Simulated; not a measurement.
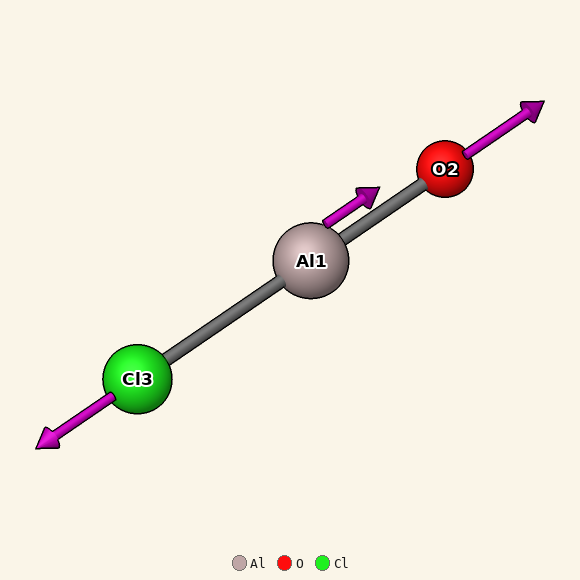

The arrows show one normal mode. Harmonic vibrations computed with RKS PBE0-D4/def2-TZVP at a stationary point of the same level.

> What kind of motion is it?

Mostly Al–Cl stretching.

> Estimate its harmonic wavenumber.

493 cm⁻¹; it is mode 3 of 4 counted from the lowest.

Timing: the PBE0-D4/def2-TZVP vibrational analysis behind this (3 atoms in its input) took 8 s on 4 threads of Arm Neoverse V2. The host was shared, so the time is rough. The program was a development build.
